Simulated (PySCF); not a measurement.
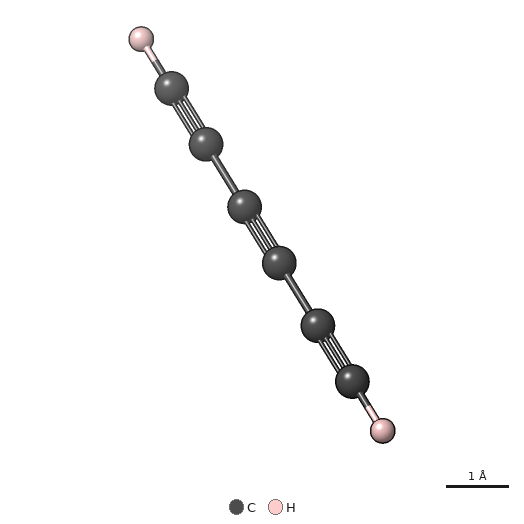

The picture shows a molecular structure as a ball-and-stick model. Multiple sticks mark multiple bonds (one Kekulé form).

What is the molecular formula?

Answer. C6H2, 8 atoms: 6 carbon and 2 hydrogen.

What is its SMILES?

Answer. C#CC#CC#C

Does it have rings?

Answer. It has no ring.

How many atoms are distinct by symmetry?

Answer. 4: 2 C, 2 C, 2 C, 2 H.

More results for the same structure follow; atom numbers are the same in all pictures, views and colours differ. The computed structure is the end point of a PBE0-D3(BJ)/def2-SVP optimisation. No frequency run is at hand to confirm it as a minimum.

## Shape

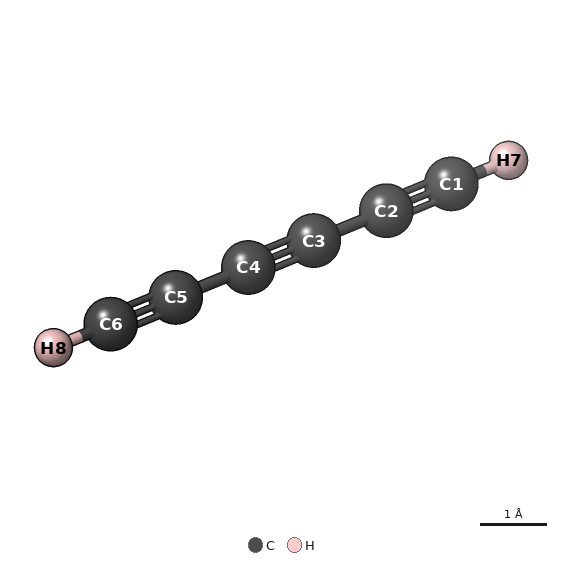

The atoms are numbered. No frequency run is at hand to confirm it as a minimum.

Give these bond angles: C2–C3–C4, C1–C2–C3, C2–C1–H7.

```json
{"angle": "C2–C3–C4", "degrees": "179.9"}
{"angle": "C1–C2–C3", "degrees": "180.0"}
{"angle": "C2–C1–H7", "degrees": "179.9"}
```

## NMR shielding

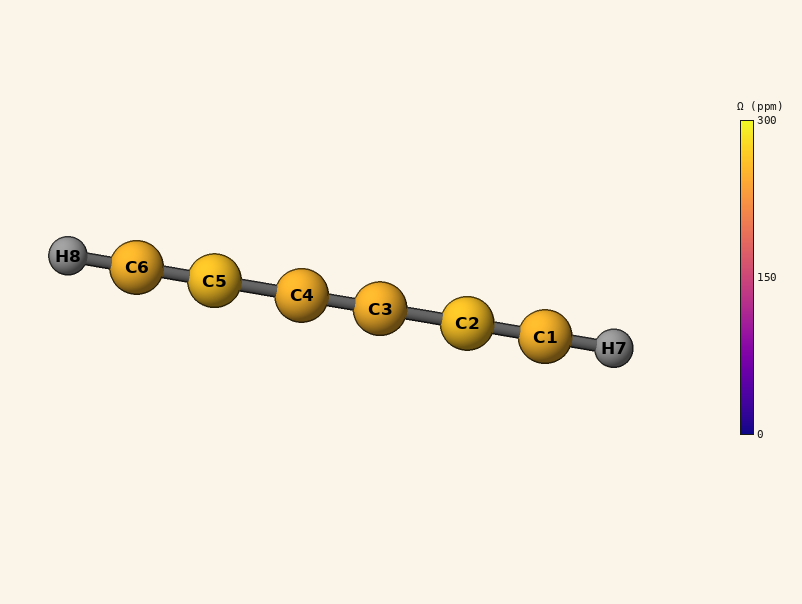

The C atoms are coloured by the span of their shielding tensor. No frequency run is at hand to confirm it as a minimum. Method: GIAO PBE0/pcSseg-1 NMR shielding, non-relativistic, IEF-PCM chloroform (PySCF 2.14.0). Principal shieldings σ11 ≤ σ22 ≤ σ33, span Ω = σ33 − σ11, skew κ = 3(σiso − σ22)/Ω.

Give the shielding tensors of the C atoms.

```csv
atom,σ11,σ22,σ33,σiso,Ω,κ
"C1, C6",27.1,27.1,280.4,111.5,253.3,1.00
"C2, C5",24.5,24.5,287.9,112.3,263.4,1.00
"C3, C4",36.7,36.7,288.7,120.7,252.0,1.00
```

Shieldings and span in ppm.

## Polarisability

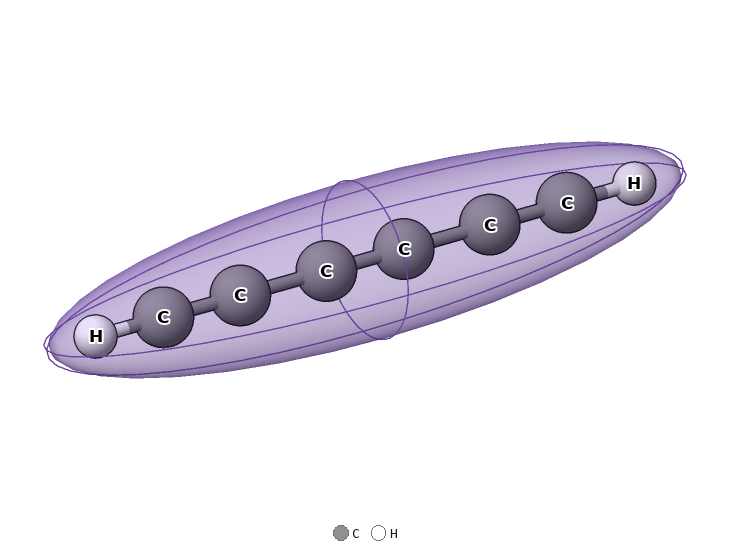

The ellipsoid shows the static dipole polarisability: its half-axes are proportional to the principal values. No frequency run is at hand to confirm it as a minimum. Computed with PBE0/def2-SVPD (PySCF 2.14.0).

How large and how anisotropic is the polarisability?

Answer. Principal values 39.3, 39.3, 179.2 bohr³; mean 85.9 bohr³ (12.73 Å³); anisotropy 140.0 bohr³, so the longest axis is 4.57 times the shortest.

## Charges

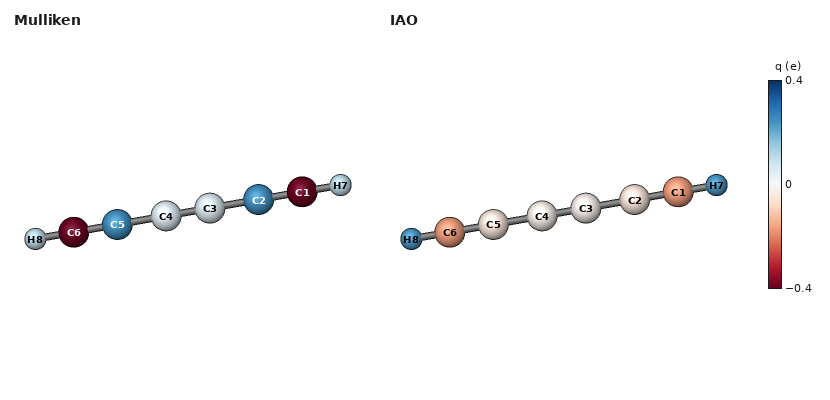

Atomic charges of one calculation by 2 schemes, on one colour scale. No frequency run is at hand to confirm it as a minimum. Level of theory: PBE0/pcSseg-1 in chloroform (IEF-PCM) (PySCF 2.14.0).

Which scheme gives the most polar picture (largest mean size of the charges)?

Answer. The Mulliken charges are the largest in size here.

On which atom do the schemes disagree most?

Answer. On C2 (from −0.04 to 0.24 e); C5 (from −0.04 to 0.24 e).

List the charges (e), one line for each set of equivalent atoms.

```
  atom  Mulliken    IAO
C1, C6     −0.40  −0.17
C2, C5      0.24  −0.04
C3, C4      0.05  −0.02
H7, H8      0.10   0.23
```

Mulliken values depend strongly on the basis set and can even reverse the polarity of a bond.

Wall time of the runs with 8 atoms in the input: PBE0/pcSseg-1 NMR shielding, 9.3 s; PBE0-D3(BJ)/def2-SVP geometry optimisation, 10 s; TDDFT PBE0/def2-SVPD, 11 s. They ran on one thread (processor not recorded). The times give a sense of scale, and aren't a controlled comparison.
